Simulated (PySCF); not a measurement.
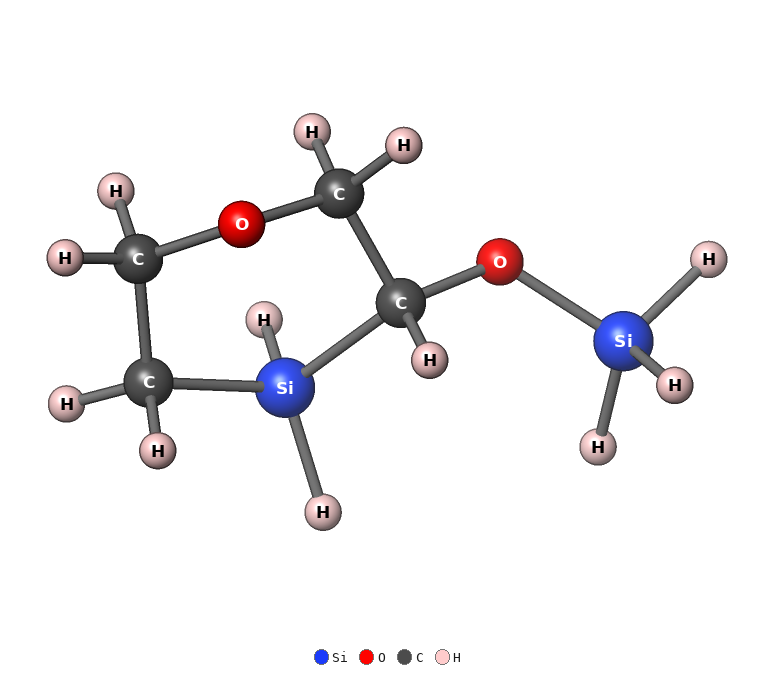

The picture shows a molecular structure as a ball-and-stick model. Every bond is drawn as one stick, whatever its order.

The geometry was computed by an optimisation with PBE0-D3(BJ)/def2-SVP. No frequency run is at hand to confirm it as a minimum.

Count the atoms of each element.

C₄H₁₂O₂Si₂, 20 atoms: 4 carbon, 12 hydrogen, 2 oxygen and 2 silicon.

Does it have rings?

Independent rings (smallest set): 1 of 6 members.

Give a SMILES string for it.

[SiH3]O[C@H]1COCC[SiH2]1

Which point group does it belong to?

C1.

How many bonds of each kind are drawn?

7 C–H, 5 Si–H, 3 C–O, 2 C–C, 2 C–Si, 1 O–Si.

More results for the same structure follow; atom numbers are the same in all pictures, views and colours differ.

## NMR shielding

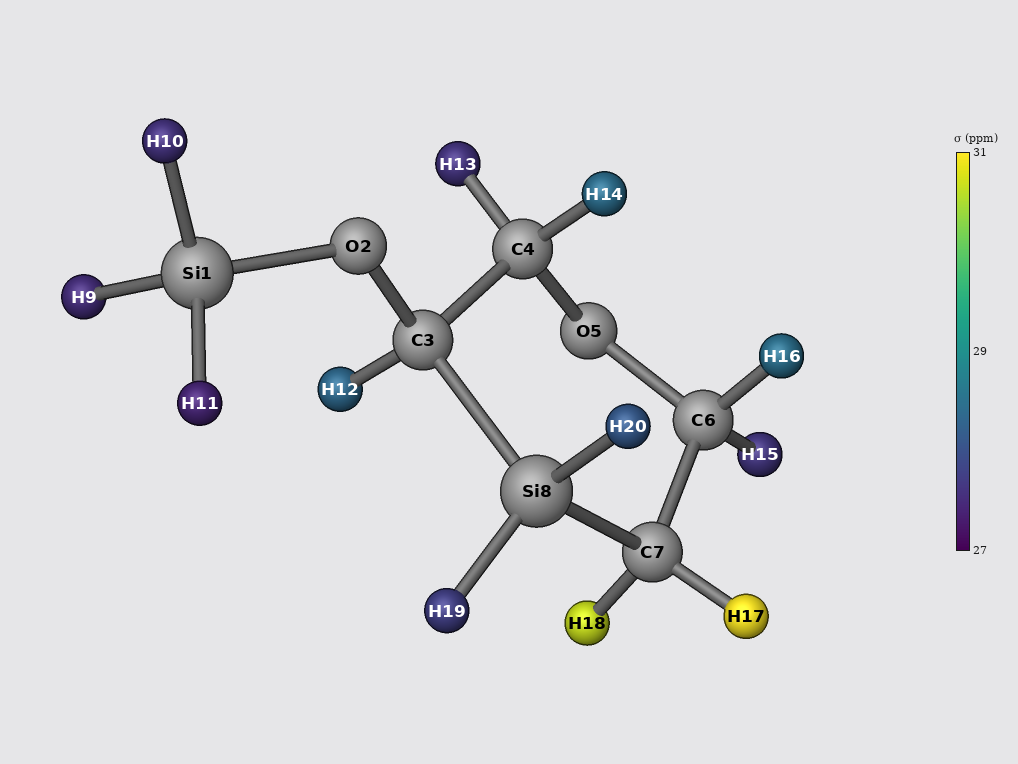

Atoms are coloured by their isotropic NMR shieldings (H only, the others grey). No frequency run is at hand to confirm it as a minimum. Method: GIAO WP04/pcSseg-1 NMR shielding, non-relativistic, gas phase (PySCF 2.14.0).

List the isotropic NMR shieldings of the H atoms.

| atom | σ (ppm) |
| --- | --- |
| H9 | 27.53 |
| H10 | 27.60 |
| H11 | 27.43 |
| H12 | 28.37 |
| H13 | 27.62 |
| H14 | 28.45 |
| H15 | 27.64 |
| H16 | 28.47 |
| H17 | 30.98 |
| H18 | 30.67 |
| H19 | 27.75 |
| H20 | 28.13 |

## Electronic properties

No frequency run is at hand to confirm it as a minimum. Properties computed with CAM-B3LYP/def2-SVPD, gas phase (PySCF 2.14.0). Excitations: vertical, linear response.

Predict the main results.

- dipole moment: 1.22 D
- HOMO energy (Kohn–Sham orbital): −8.59 eV
- LUMO energy (Kohn–Sham orbital): 0.94 eV
- HOMO–LUMO gap: 9.53 eV
- mean static polarisability: 106.2 bohr³
- lowest vertical singlet excitation: 6.40 eV
- its oscillator strength: 0.002
- brightest of the 10 lowest singlets: 7.60 eV
- its oscillator strength: 0.03

## Ring current

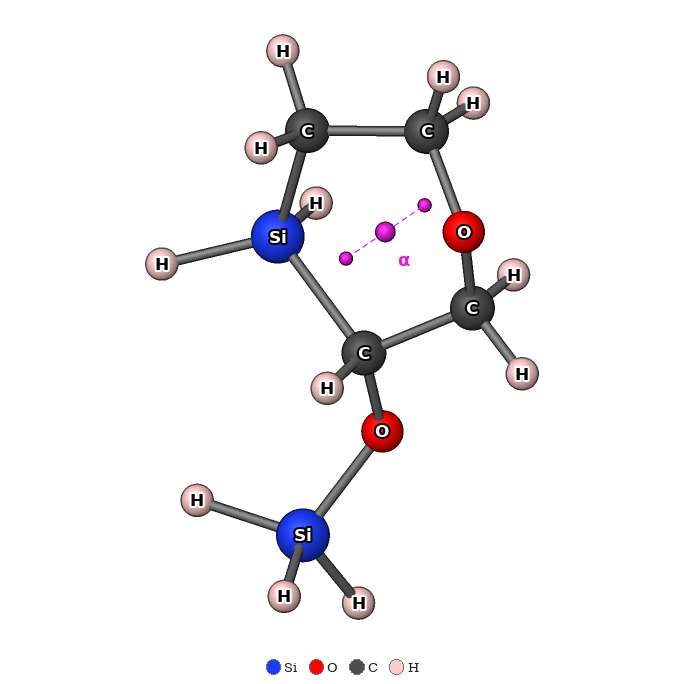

The small points mark where nucleus-independent chemical shifts (NICS) were computed: at the centre of each lettered ring and 1 Å above and below it. No frequency run is at hand to confirm it as a minimum. Properties computed with GIAO PBE0/pcSseg-1 NMR shielding, non-relativistic, gas phase (PySCF 2.14.0).

Give NICS(0), NICS(1) and the out-of-plane component NICS(1)zz for each ring (means of the two sides).

| ring | members | NICS(0) | NICS(1) | NICS(1)zz |
| --- | --- | --- | --- | --- |
| α | C4OSi | −3.0 | −2.4 | 2.4 |

Values in ppm.

What do the values say about the ring currents?

Ring α: weak, as in a non-aromatic ring. NICS is one index among several.

Wall time of the runs with 20 atoms in the input: WP04/pcSseg-1 NMR shielding, 70 s; PBE0/pcSseg-1 NMR shielding, 91 s; PBE0-D3(BJ)/def2-SVP geometry optimisation, 5.3 min; TDDFT CAM-B3LYP/def2-SVPD, 9.9 min. They ran on one thread of Arm Neoverse N1. The times give a sense of scale, and aren't a controlled comparison. The hosts were shared with other jobs, which can slow a run.
